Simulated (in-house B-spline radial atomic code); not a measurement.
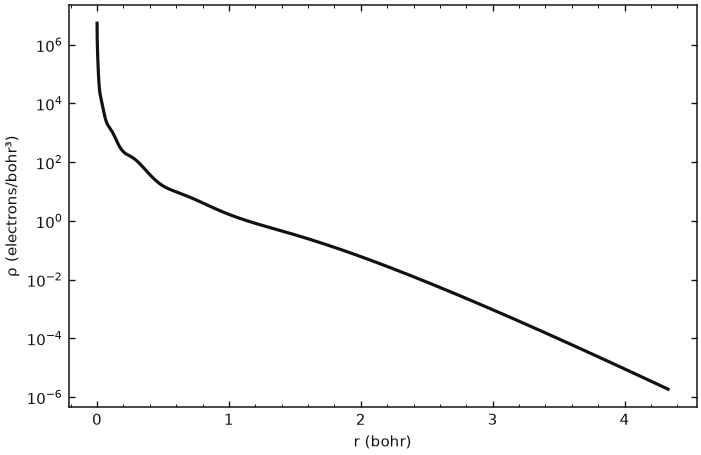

Am⁷⁺ (Z = 95, 88 electrons); electrons: [Kr] 4d9 4f14 5s2 5p6 5d10 5f3 6s2 6p6 (4d3/2: 3, 4d5/2: 6, 5f5/2: 1.2857, 5f7/2: 1.7143). Theory: Dirac-Hartree-Fock, average of configuration, Fermi nucleus, basis-set limit (computed with an in-house B-spline radial code).

The plot shows the electron density ρ(r) on a logarithmic scale.

**Describe it and give its main numbers.**

The density falls from 5.5×10⁶ electrons/bohr³ at the inner end (r = 0.00021 bohr) to 0.001 at r = 2.99 bohr, a common measure of the size of an atom or ion. The steps in the slope mark the shells; the radial density has its minima at 0.017, 0.071 and 0.20 bohr.

The calculation behind this took 1.1 s on one thread (processor not recorded).
